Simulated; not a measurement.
# Current across vacuum gaps: Pd(100) / 4.75 Å vacuum / Pd(100) and others

Wanted: the decay constant and apparent barrier from a series of gaps about Pd(100) / 4.75 Å vacuum / Pd(100).

Calculated with an electronic-structure code; plane-wave DFT, PBE, PAW files; density and current solved under bias between two reservoirs (Landauer), atoms on ideal sites; PAW set soft_1.

## Step 1: Starting point

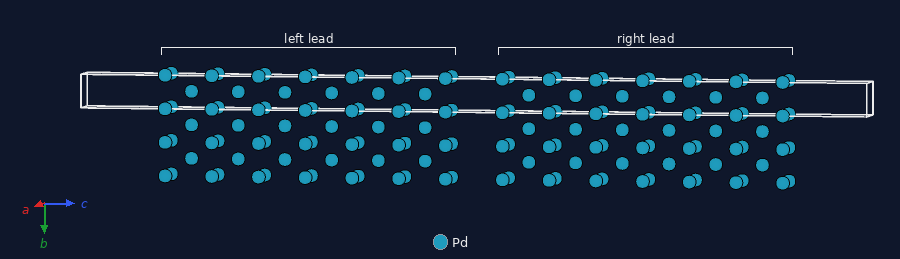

The cell as given, from the side, with the c axis across the page (palladium blue). 1×3×1 cells are drawn. Some periodic images of atoms are drawn too.

The cell holds 26 atoms: 26 Pd. Its edges and angles: a = 2.751 Å, b = 2.751 Å, c = 65.428 Å, α = 90.0°, β = 90.0°, γ = 90.0°. It derives from Pd. Regions: left lead, 13 atoms (13 Pd); right lead, 13 atoms (13 Pd). Vacuum lies along c.

## Step 2: Gap of 4.75 Å

The density is solved on a 7×7 mesh with one point along the slab's normal, since vacuum closes the cell; the transmission takes a finer 16×16 mesh, because tunnelling weighs small parts of the zone. The current is taken at 300 K, and the energy step of 0.036 eV resolves that Fermi function; the density is filled with the wider smearing of 0.1 eV, which the coarser mesh needs. The outer part of each lead acts as a reservoir.

Input file input.yaml:

```yaml
crystal:
  lattice:
    - [2.7505039575, 0.0, 0.0]
    - [0.0, 2.7505039575, 0.0]
    - [0.0, 0.0, 65.4276]
  atoms:
    - { symbol: Pd, position: [0.0, 0.0, 0.106988488] }
    - { symbol: Pd, position: [0.5, 0.5, 0.1367144752] }
    - { symbol: Pd, position: [0.0, 0.0, 0.1664404624] }
    - { symbol: Pd, position: [0.5, 0.5, 0.1961664496] }
    - { symbol: Pd, position: [0.0, 0.0, 0.2258924368] }
    - { symbol: Pd, position: [0.5, 0.5, 0.255618424] }
    - { symbol: Pd, position: [0.0, 0.0, 0.2853444112] }
    - { symbol: Pd, position: [0.5, 0.5, 0.3150703984] }
    - { symbol: Pd, position: [0.0, 0.0, 0.3447963856] }
    - { symbol: Pd, position: [0.5, 0.5, 0.3745223728] }
    - { symbol: Pd, position: [0.0, 0.0, 0.40424836] }
    - { symbol: Pd, position: [0.5, 0.5, 0.4339743472] }
    - { symbol: Pd, position: [0.0, 0.0, 0.4637003344] }
    - { symbol: Pd, position: [0.0, 0.0, 0.5362996656] }
    - { symbol: Pd, position: [0.5, 0.5, 0.5660256528] }
    - { symbol: Pd, position: [0.0, 0.0, 0.59575164] }
    - { symbol: Pd, position: [0.5, 0.5, 0.6254776272] }
    - { symbol: Pd, position: [0.0, 0.0, 0.6552036144] }
    - { symbol: Pd, position: [0.5, 0.5, 0.6849296016] }
    - { symbol: Pd, position: [0.0, 0.0, 0.7146555888] }
    - { symbol: Pd, position: [0.5, 0.5, 0.744381576] }
    - { symbol: Pd, position: [0.0, 0.0, 0.7741075632] }
    - { symbol: Pd, position: [0.5, 0.5, 0.8038335504] }
    - { symbol: Pd, position: [0.0, 0.0, 0.8335595376] }
    - { symbol: Pd, position: [0.5, 0.5, 0.8632855248] }
    - { symbol: Pd, position: [0.0, 0.0, 0.893011512] }
kpoints:
  mp_grid: { grid: [7, 7, 1] }
hamiltonian:
  xc: pbe
  pseudopotentials: { kind: paw, paw: { folder: soft_1 } }
scf:
  occupations: { method: fermi_dirac, width: 0.1 }
  max_iter: 80
output:
  current_voltage:
    leads: [[5, 7], [18, 20]]
    bias: [0.6]
    kmesh: [16, 16]
    de: 0.036
    electrode_ends: [12, 13]
  write_potential: true
  write_density: true
  volumetric_format: npy
  elf: true
```

Command:

```sh
> dft run input.yaml --threads 4 --pin off --max-ram 15360MiB --backend cpu --events-out ev --progress --plain --runs-dir out
```

Numbers of over 12 decimals in the logs are rounded to 6 here.

Log:

```text
Engine: dft, x86_64-unknown-linux-gnu
Pseudopotentials: kind: paw
Pseudopotential: Pd, paw, valence charge 18, recommended cutoff 420 eV (normal), soft_1/Pd.paw
Functional definition: PBE
  parameter kappa = 0.804
  parameter beta = 0.066725
  exchange = pbe_x(kappa = kappa, mu = beta*pi^2/3)
  correlation = pbe_c(beta = beta)
Crystal: 26 atoms, lattice volume = 494.978 Å³
Basis set: ecut = 420 eV, 9879 PW (Γ)
Bands: 281, of which v1, the nominal top of the filled ones, is band 234 counted from 1 (233 counted from 0)
Symmetry: 16 space group operations
Space group: P4/mmm (ITA 123), of the structure as read, at distance tolerance 7.9e-5 Å
k-points: 10 of 49
Non-local potential: Pd, projectors of the file, l = 0: 2, l = 1: 2, l = 2: 2, l = 3: 1
PAW form: soft (Blöchl's): semilocal exchange-correlation on the pseudo side does not see the compensation charge
PAW one-centre angular grid: Pd, 590 points (default); XC on 64 Gauss nodes
Initial density: superposition of atomic densities (neutral atoms: chi_scale 0, normalization atom)
Initial wavefunctions: pseudopotential atomic-orbital guess
Functional: x = pbe(κ = 0.804, μ = 0.219515), c = pbe(β = 0.066725)
SCF iter   1: F=—  HF=-181317.517782 eV  |F-HF|=—  |Δ(HF+E_count)|=         —  Δρ=1.38e-1  dr2=1.58e2  ethr=3.10e-3  ⟨swp⟩=5.3  Hψ=10855  notcnv=0  defer=139
preconditioner: auto → LDOS  [metal: Δε(μ)=0.007 eV  Ē_g=7.590 eV  σ=0.100 eV  W_gap=0.02  n_scr=180 (ndim 8)  ℏωp=26.9 eV  f_vac=0.212  D(μ)=51.07/eV (n_scr^D=632)  β→1.0]
SCF iter   2: F=—  HF=-181335.342827 eV  |F-HF|=—  |Δ(HF+E_count)|=    1.78e1  Δρ=1.85e-1  dr2=1.55e2  ethr=3.10e-3  ⟨swp⟩=3.3  Hψ=7357  notcnv=0  defer=214
SCF iter   3: F=—  HF=-181294.533934 eV  |F-HF|=—  |Δ(HF+E_count)|=    4.08e1  Δρ=3.21e-2  dr2=6.78e0  ethr=3.10e-3  ⟨swp⟩=2.2  Hψ=5836  notcnv=0  defer=284
SCF iter   4: F=—  HF=-181293.605119 eV  |F-HF|=—  |Δ(HF+E_count)|=   9.29e-1  Δρ=6.09e-3  dr2=8.16e-1  ethr=1.45e-3  ⟨swp⟩=2.5  Hψ=4217  notcnv=0  defer=276
SCF iter   5: F=—  HF=-181293.503690 eV  |F-HF|=—  |Δ(HF+E_count)|=   1.01e-1  Δρ=2.07e-3  dr2=7.68e-2  ethr=1.74e-4  ⟨swp⟩=2.1  Hψ=3904  notcnv=0  defer=276
SCF iter   6: F=—  HF=-181293.504200 eV  |F-HF|=—  |Δ(HF+E_count)|=   5.10e-4  Δρ=1.10e-3  dr2=2.85e-2  ethr=1.64e-5  ⟨swp⟩=2.0  Hψ=3824  notcnv=0  defer=276
SCF iter   7: F=—  HF=-181293.502486 eV  |F-HF|=—  |Δ(HF+E_count)|=   1.71e-3  Δρ=4.81e-4  dr2=8.31e-3  ethr=6.10e-6  ⟨swp⟩=2.1  Hψ=3301  notcnv=0  defer=276
SCF iter   8: F=—  HF=-181293.502252 eV  |F-HF|=—  |Δ(HF+E_count)|=   2.34e-4  Δρ=2.66e-4  dr2=8.38e-4  ethr=1.78e-6  ⟨swp⟩=1.2  Hψ=2789  notcnv=0  defer=276
SCF iter   9: F=—  HF=-181293.502329 eV  |F-HF|=—  |Δ(HF+E_count)|=   7.74e-5  Δρ=8.75e-5  dr2=2.85e-4  ethr=1.79e-7  ⟨swp⟩=2.1  Hψ=3664  notcnv=0  defer=276
SCF iter  10: F=—  HF=-181293.502314 eV  |F-HF|=—  |Δ(HF+E_count)|=   1.59e-5  Δρ=3.53e-5  dr2=2.88e-5  ethr=6.09e-8  ⟨swp⟩=1.2  Hψ=2638  notcnv=0  defer=276
SCF iter  11: F=—  HF=-181293.501818 eV  |F-HF|=—  |Δ(HF+E_count)|=   4.96e-4  Δρ=1.80e-5  dr2=3.74e-6  ethr=6.16e-9  ⟨swp⟩=2.1  Hψ=3903  notcnv=0  defer=276
SCF iter  12: F=—  HF=-181293.501817 eV  |F-HF|=—  |Δ(HF+E_count)|=   1.63e-7  Δρ=7.27e-6  dr2=1.24e-6  ethr=7.98e-10  ⟨swp⟩=2.1  Hψ=3669  notcnv=0  defer=276
SCF iter  13: F=—  HF=-181293.501817 eV  |F-HF|=—  |Δ(HF+E_count)|=   3.94e-8  Δρ=3.49e-6  dr2=1.82e-7  ethr=2.66e-10  ⟨swp⟩=1.3  Hψ=2830  notcnv=0  defer=276
SCF iter  14: F=-181293.501817 eV  HF=-181293.501817 eV  |F-HF|=4.59e-8  |Δ(HF+E_count)|=   9.31e-9  Δρ=1.96e-6  dr2=4.88e-8  ethr=2.14e-11  ⟨swp⟩=12.5  Hψ=10615  notcnv=0
SCF 1 converged in 14 iterations: F = -181293.501817 eV  dr2 = 4.88e-8
  greatest PAW one-centre occupation: 0.999 electrons in one spin orbital (limit 2), on the Pd atom at site 25 (counted from 0), in its partial waves of l = 0
bias +0 V, iteration  1: dr2 3.14e-1 eV, mean Fermi level 14.1070 eV
bias +0 V, iteration  2: dr2 1.12e-2 eV, mean Fermi level 14.1048 eV
bias +0 V, iteration  3: dr2 6.16e-3 eV, mean Fermi level 14.1074 eV
bias +0 V, iteration  4: dr2 7.44e-4 eV, mean Fermi level 14.1062 eV
bias +0 V, iteration  5: dr2 2.06e-4 eV, mean Fermi level 14.1068 eV
bias +0 V, iteration  6: dr2 1.59e-5 eV, mean Fermi level 14.1068 eV
bias +0 V, iteration  7: dr2 4.05e-6 eV, mean Fermi level 14.1067 eV
bias +0 V, iteration  8: dr2 1.03e-6 eV, mean Fermi level 14.1067 eV
bias +0 V, iteration  9: dr2 1.25e-7 eV, mean Fermi level 14.1067 eV
bias +0 V, iteration 10: dr2 2.01e-8 eV, mean Fermi level 14.1067 eV
bias +0.6 V, iteration  1: dr2 2.92e3 eV, mean Fermi level 14.2128 eV
bias +0.6 V, iteration  2: dr2 1.17e3 eV, mean Fermi level 14.1150 eV
bias +0.6 V, iteration  3: dr2 1.34e1 eV, mean Fermi level 14.1170 eV
bias +0.6 V, iteration  4: dr2 1.66e1 eV, mean Fermi level 14.1083 eV
bias +0.6 V, iteration  5: dr2 2.16e0 eV, mean Fermi level 14.1062 eV
bias +0.6 V, iteration  6: dr2 7.44e-1 eV, mean Fermi level 14.1053 eV
bias +0.6 V, iteration  7: dr2 5.46e-1 eV, mean Fermi level 14.1055 eV
bias +0.6 V, iteration  8: dr2 1.66e-1 eV, mean Fermi level 14.1058 eV
bias +0.6 V, iteration  9: dr2 1.41e-3 eV, mean Fermi level 14.1063 eV
bias +0.6 V, iteration 10: dr2 1.95e-3 eV, mean Fermi level 14.1063 eV
bias +0.6 V, iteration 11: dr2 9.73e-4 eV, mean Fermi level 14.1065 eV
bias +0.6 V, iteration 12: dr2 9.45e-5 eV, mean Fermi level 14.1066 eV
bias +0.6 V, iteration 13: dr2 6.61e-5 eV, mean Fermi level 14.1064 eV
bias +0.6 V, iteration 14: dr2 2.45e-5 eV, mean Fermi level 14.1064 eV
bias +0.6 V, iteration 15: dr2 6.69e-6 eV, mean Fermi level 14.1064 eV
bias +0.6 V, iteration 16: dr2 1.38e-6 eV, mean Fermi level 14.1064 eV
bias +0.6 V, iteration 17: dr2 1.91e-7 eV, mean Fermi level 14.1064 eV
bias +0.6 V, iteration 18: dr2 9.57e-8 eV, mean Fermi level 14.1064 eV
transmission: 185 of 1845 steps passed
transmission: 369 of 1845 steps passed
[...]
transmission: 1845 of 1845 steps passed
WARN: The output density's exchange-correlation potential varies sharply where the density is thin. Do not read a vacuum level from v_tot or v_xc, or from such a field of the output density. On a cell that repeats whose density bears no net charge and no dipole along the vacuum's axis use v_es (v_loc + v_h of the components); under efield.dipole_correction with no amplitude use v_es + v_field, which holds any externa [...]
SCF converged after 14 iterations
Free energy (F): -181293.501817 eV
Harris-Foulkes:  -181293.501817 eV  (|F-HF|=4.59e-8)
Internal energy: -181291.836974 eV  (E = F + TS)
E sigma→0 (E₀):  -181292.669396 eV
Entropy (-TS):   -1.664844 eV (-64.032 meV/atom)
Fermi energy:    14.103001 eV
--- Per-component energies (eV) ---
  E_band       = -6199.646714
  E_kinetic    = 11670.647651
  E_local      = -849236.265914  (includes V_loc(G=0)·N_el)
  E_nonlocal   = 9640.640612
  E_hartree    = 418687.606813
  E_xc         = -3600.840392
  E_vxc        = -4553.608462  (∫ρ·V_xc dr)
  E_paw        = -99084.788290  (= ΣΔE_a)
  E_vpaw       = -11096.335351  (= ΣTr[D̂ρ^β])
  E_aug_tail   = 0.006263  (compensation charges beyond the density's cutoff)
  E_ewald      = 330631.156282
  E_smearing   = -1.664844  (= −TS)
  E_closure    = -0.000000  (closes the sum)
  Σ components = -181293.501817   (vs F -181293.501817, Δ=0.00e0)
--- Band table (eV; the first three rows and the last of 10) ---
  k-point 0: bands = [... 230 lower, 13.7605, 13.7605, 13.8778, 13.8778, 13.9667, 13.9667, 14.0167, 14.0167, ... 43 higher]
  k-point 1: bands = [... 230 lower, 13.5419, 13.5556, 13.7003, 13.7003, 13.7759, 13.7762, 13.8668, 13.8673, ... 43 higher]
  k-point 2: bands = [... 230 lower, 13.6920, 13.6924, 13.8370, 13.8371, 13.8886, 13.8889, 13.9678, 13.9679, ... 43 higher]
  k-point 9: bands = [... 230 lower, 14.4451, 14.4451, 14.4550, 14.4550, 16.5421, 16.5462, 17.0929, 17.1049, ... 43 higher]
--- Current–voltage curve ---
  leads      : [5, 7] from 7.00 to 30.34 and [18, 20] from 35.09 to 58.43 Å, reservoirs outside 21.85 and 43.58
  electrodes : end at 30.34 and 35.09 Å
  density    : 315 bands, filled at a thermal energy of 1.000e-1 eV; current at 300 K
  bias (V)   current (A)   every other point   every other energy   edges, levels   drop (V)   electrons moved   misfit (meV)   iterations
        +0      0.0000e0            0.0000e0             0.0000e0        0.0000e0     +0.000            0.00e0           39.2   10
      +0.6     4.4482e-6           4.2669e-6            4.4312e-6       2.4565e-8     +0.586           1.03e-2           40.8   18
  At 0 V the conductance is 7.4576e-6 S, 9.8577e13 S/m².
```

The job ended after 7.4 min (4 threads of Intel Xeon Platinum 8488C (Sapphire Rapids), shared host; peak memory 4.9 GiB; 24 min of CPU time).

The column dr2 measures how far the density is from self-consistency, as an energy; F and HF (Harris–Foulkes) agree once it is small.

This step gave:

| Item | Value |
| --- | --- |
| free energy | -181293.5018 eV |
| energy at zero smearing | -181292.6694 eV |
| Fermi energy | 14.10 eV |
| conductance at 0 V | 9.86e13 S/m² |
| conductance at 0 V per cell | 0.09625 G₀ |
| current at 0.6 V | 4.45e-6 A |
| voltage drop at 0.6 V | 0.5855 V |
| cell area | 7.565 Å² |
| I/V at the lowest positive bias, per cell | 0.09568 G₀ |

Cell area 7.565 Å². Table of current through one cell, I by bias:

```
bias (V)  current through one cell, I (μA)
   0.000                                 0
   0.600                              4.45
```

Curves for up to five of the biases; the window between the two Fermi levels is ±V/2. Transmission per spin, zone mean against energy, zero at the mean Fermi level; read off at these points:

```
energy (eV)     0 V   0.6 V
     -0.576       -   0.116
     -0.432       -   0.115
     -0.324       -   0.105
     -0.180   0.130  0.0976
     -0.072   0.103   0.101
      0.000  0.0916  0.0903
      0.072  0.0900  0.0891
      0.180  0.0889  0.0907
      0.324       -  0.0899
      0.432       -  0.0890
      0.576       -  0.0925
```

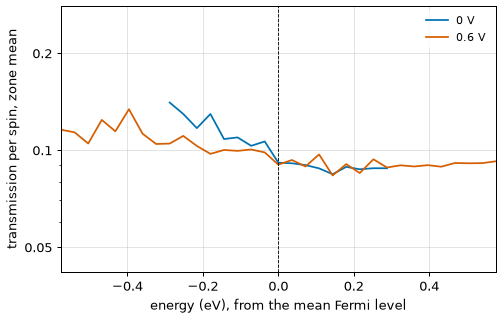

Transmission per spin, zone mean against energy.

Table of open channels of the leads at 0 V, zone mean by energy, zero at the Fermi level:

```
energy (eV)  channels left  channels right
     -0.288           2.36            2.36
     -0.252           2.42            2.42
     -0.216           2.27            2.27
     -0.180           2.31            2.31
     -0.144           2.27            2.27
     -0.108           2.06            2.06
     -0.072           1.95            1.95
     -0.036           1.60            1.60
      0.000           1.44            1.44
      0.036           1.21            1.21
      0.072           1.04            1.04
      0.108           1.04            1.04
      0.144          0.957           0.957
      0.180           1.02            1.02
      0.216          0.863           0.863
      0.252          0.785           0.785
      0.288          0.676           0.676
```

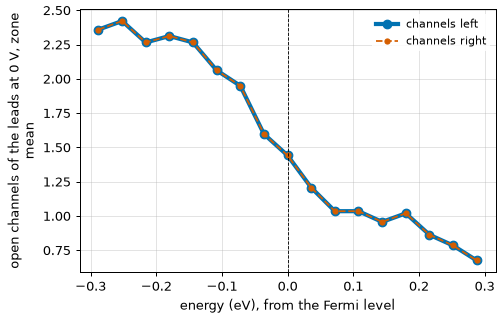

Open channels of the leads at 0 V, zone mean against energy.

The Hartree potential energy less that at 0 V, planar mean, 0.6 V by z:

```
z (Å)  Hartree potential energy less that at 0 V, planar mean, 0.6 V (eV)
    0                                                             0.00159
    5                                                               0.269
   10                                                               0.299
   15                                                               0.297
   20                                                               0.291
   25                                                               0.293
   30                                                               0.288
   35                                                              -0.294
   40                                                              -0.291
   45                                                              -0.296
   50                                                              -0.295
   55                                                              -0.299
   60                                                              -0.284
   65                                                             -0.0218
```

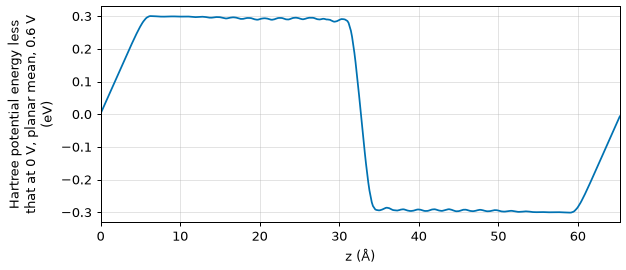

Hartree potential energy less that at 0 V, planar mean, 0.6 V, plotted against z.

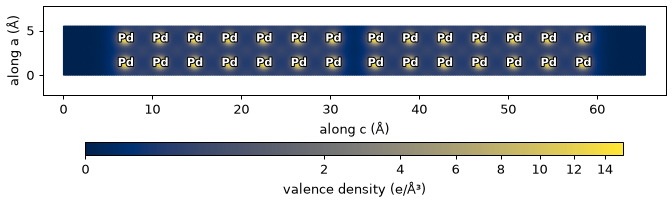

Valence density in the ca plane at fractional y = 0.000, with atoms of Pd within 0.2 Å of it. It is the smooth field of the valence electrons, not physical close to the nuclei. The map starts off the cell's origin, so that atoms lie inside it. The colour scale is stretched toward low values.

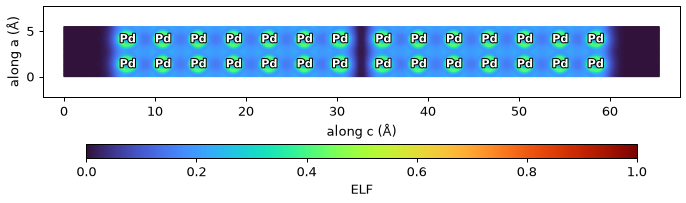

ELF in the ca plane at fractional y = 0.000, with atoms of Pd within 0.2 Å of it. It is the smooth field of the valence electrons, not physical close to the nuclei. The map starts off the cell's origin, so that atoms lie inside it.

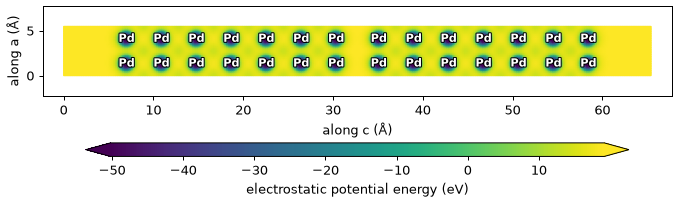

Electrostatic potential energy in the ca plane at fractional y = 0.000, with atoms of Pd within 0.2 Å of it. With pseudopotentials it is smooth inside the atoms' cores, unlike the true potential. The map starts off the cell's origin, so that atoms lie inside it.

I/V at 0.6 V is 0.09568 G0 per cell.

By hand: at 0.6 V the transmission averages 0.0957 per spin between −V/2 and V/2, so I ≈ G0 T V = 7.748×10⁻⁵ S × 0.0957 × 0.6 V = 4.5e-6 A, against 4.4e-6 A from the program's sum.

## Step 3: Gap of 6.5 Å, plane to plane

The gap changes to 6.5 Å.

The cell differs from the one that the last finished run ended in (c 65.428 → 67.178 Å).

Input file input.yaml:

```yaml
crystal:
  lattice:
    - [2.7505039575, 0.0, 0.0]
    - [0.0, 2.7505039575, 0.0]
    - [0.0, 0.0, 67.1776]
  atoms:
    - { symbol: Pd, position: [0.0, 0.0, 0.1042014005] }
    - { symbol: Pd, position: [0.5, 0.5, 0.1331530153] }
    - { symbol: Pd, position: [0.0, 0.0, 0.1621046301] }
    - { symbol: Pd, position: [0.5, 0.5, 0.1910562449] }
    - { symbol: Pd, position: [0.0, 0.0, 0.2200078598] }
    - { symbol: Pd, position: [0.5, 0.5, 0.2489594746] }
    - { symbol: Pd, position: [0.0, 0.0, 0.2779110894] }
    - { symbol: Pd, position: [0.5, 0.5, 0.3068627042] }
    - { symbol: Pd, position: [0.0, 0.0, 0.3358143191] }
    - { symbol: Pd, position: [0.5, 0.5, 0.3647659339] }
    - { symbol: Pd, position: [0.0, 0.0, 0.3937175487] }
    - { symbol: Pd, position: [0.5, 0.5, 0.4226691635] }
    - { symbol: Pd, position: [0.0, 0.0, 0.4516207784] }
    - { symbol: Pd, position: [0.0, 0.0, 0.5483792216] }
    - { symbol: Pd, position: [0.5, 0.5, 0.5773308365] }
    - { symbol: Pd, position: [0.0, 0.0, 0.6062824513] }
    - { symbol: Pd, position: [0.5, 0.5, 0.6352340661] }
    - { symbol: Pd, position: [0.0, 0.0, 0.6641856809] }
    - { symbol: Pd, position: [0.5, 0.5, 0.6931372958] }
    - { symbol: Pd, position: [0.0, 0.0, 0.7220889106] }
    - { symbol: Pd, position: [0.5, 0.5, 0.7510405254] }
    - { symbol: Pd, position: [0.0, 0.0, 0.7799921402] }
    - { symbol: Pd, position: [0.5, 0.5, 0.8089437551] }
    - { symbol: Pd, position: [0.0, 0.0, 0.8378953699] }
    - { symbol: Pd, position: [0.5, 0.5, 0.8668469847] }
    - { symbol: Pd, position: [0.0, 0.0, 0.8957985995] }
kpoints:
  mp_grid: { grid: [7, 7, 1] }
hamiltonian:
  xc: pbe
  pseudopotentials: { kind: paw, paw: { folder: soft_1 } }
scf:
  occupations: { method: fermi_dirac, width: 0.1 }
  max_iter: 80
output:
  current_voltage:
    leads: [[5, 7], [18, 20]]
    bias: [0.6]
    kmesh: [16, 16]
    de: 0.036
    electrode_ends: [12, 13]
  write_potential: true
  write_density: true
  volumetric_format: npy
```

Log:

```text
[...]
Crystal: 26 atoms, lattice volume = 508.217 Å³
Basis set: ecut = 420 eV, 10141 PW (Γ)
Bands: 281, of which v1, the nominal top of the filled ones, is band 234 counted from 1 (233 counted from 0)
Symmetry: 16 space group operations
[...]
k-points: 10 of 49
[...]
k-point 2: bands = [... 230 lower, 13.1968, 13.1968, 13.3414, 13.3414, 13.3933, 13.3933, 13.4723, 13.4723, ... 43 higher]
  k-point 9: bands = [... 230 lower, 13.9501, 13.9501, 13.9599, 13.9599, 16.0482, 16.0485, 16.6025, 16.6035, ... 43 higher]
--- Current–voltage curve ---
[...]
electrodes : end at 30.34 and 36.84 Å
  density    : 315 bands, filled at a thermal energy of 1.000e-1 eV; current at 300 K
[...]
At 0 V the conductance is 2.4220e-7 S, 3.2015e12 S/m².
[key lines of the parts left out:]
SCF converged after 14 iterations
Free energy (F): -181293.469722 eV
Fermi energy:    13.607269 eV
```

Wall time 7.8 min (4 threads); peak memory 4.4 GiB.

Numbers from this step:

* free energy: -181293.4697 eV
* energy at zero smearing: -181292.6372 eV
* Fermi energy: 13.61 eV
* conductance at 0 V: 3.20e12 S/m²
* conductance at 0 V per cell: 0.003126 G₀
* current at 0.6 V: 1.48e-7 A
* voltage drop at 0.6 V: 0.5994 V
* I/V at the lowest positive bias, per cell: 0.003184 G₀

Cell area 7.565 Å². Current through one cell, I against bias:

```
bias (V)  current through one cell, I (nA)
   0.000                                 0
   0.600                               148
```

I/V at 0.6 V is 0.003184 G0 per cell, against 0.09568 at 4.75 Å.

(Part 1 of 2 ends here.)

[Logs are printed without paths, hosts, clocks, repeated set-up lines and the standing remarks that a program may print on its own settings, such as how far it seeks lower states.]

[Hosts, paths, dates, database ids (printed as entryN), source tags and the programs' standing remarks are cut or masked in the printed files.]
